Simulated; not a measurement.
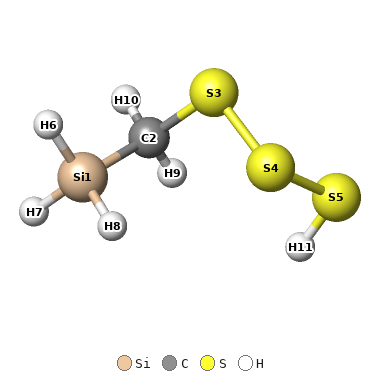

The system is CH6S3Si, SMILES [SiH3]CSSS; the picture shows the reference structure. 
- Coordinates scanned: (1) angle S3–S4–S5 (carried through 180); (2) change of the bonds S4–S3, S4–S5, all alike.
- Nothing is relaxed (all other coordinates rigid).
- The grid has 15 × 15 points.
- Points are written as (first, second).
- Energies are in kcal/mol, from the relaxed molecule at the same level.
- Energies and slopes of some neighbouring points disagree (a jump in structure or state, or too coarse a mesh).
- Method: RHF/def2-SVP.

Its coordinates:

```csv
atom,x (Å),y (Å),z (Å)
Si,-1.4860,0.4638,0.8751
C,0.2229,0.8944,0.1630
S,1.6135,-0.0791,0.8397
S,1.3702,-1.9378,-0.0301
S,2.2620,-1.8048,-1.9053
H,-1.4824,0.7166,2.3334
H,-2.5009,1.3337,0.2303
H,-1.8271,-0.9512,0.6171
H,0.2493,0.8458,-0.9262
H,0.4672,1.9260,0.4303
H,1.1766,-1.4643,-2.6067
```

Range: angle S3–S4–S5 (carried through 180) from 87.7 to 272.3°; change of the bonds S4–S3, S4–S5, all alike from −0.228 to 0.353 Å.

Q: What will the energy surface look like?

A: The lowest grid point is at (100.9°, 0.021 Å), 0.7 kcal/mol from the relaxed molecule at the same level. Some other grid points that lie below all their computed neighbours, which need not make them true minima: (245.9°, −0.021 Å) (1.5 kcal/mol higher). The highest grid point, (180.0°, −0.228 Å), lies 129 kcal/mol above the lowest.

```tsv
second ↓, first →	87.7	100.9	114.1	127.3	140.5	153.6	166.8	180.0	193.2	206.4	219.5	232.7	245.9	259.1	272.3
0.353	35	32	35	42	52	65	81	97	79	64	51	41	34	33	37
0.311	30	26	29	36	47	61	78	94	75	59	45	35	29	27	32
0.270	25	21	23	31	42	56	74	91	72	55	41	30	23	22	28
0.228	20	16	18	26	37	53	71	89	69	51	36	25	18	17	24
0.187	17	11	14	21	33	49	69	88	66	48	32	21	14	12	21
0.145	14	7	9	17	30	47	67	87	65	45	29	17	9	9	18
0.104	12	4	6	14	27	45	66	88	64	43	26	13	6	6	16
0.062	11	2	3	12	25	43	66	89	64	42	24	11	4	4	16
0.021	11	1	2	10	25	43	67	91	65	42	23	10	2	3	16
−0.021	13	1	2	10	25	45	69	93	67	43	24	10	2	3	19
−0.062	17	3	3	12	27	47	73	96	71	46	26	11	4	6	23
−0.104	23	7	7	15	31	52	78	101	76	50	30	15	7	10	30
−0.145	31	13	12	21	37	59	86	108	84	57	36	20	13	17	39
−0.187	44	23	21	29	46	68	96	117	94	67	45	29	22	27	52
−0.228	59	36	32	41	57	81	109	130	107	79	56	40	34	40	68
```

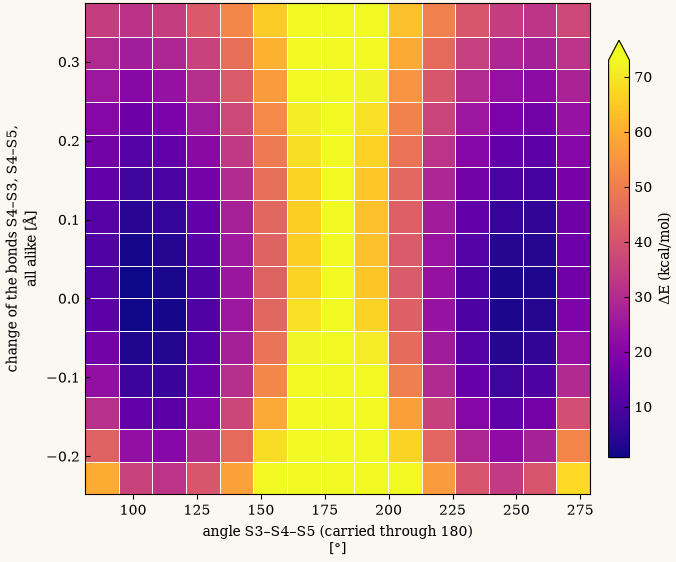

The picture shows one coloured cell a grid point, one colour for all values above the top of the scale.

The whole map (225 points run) took 15 min on 1 thread of Arm Neoverse V2, on a shared host.
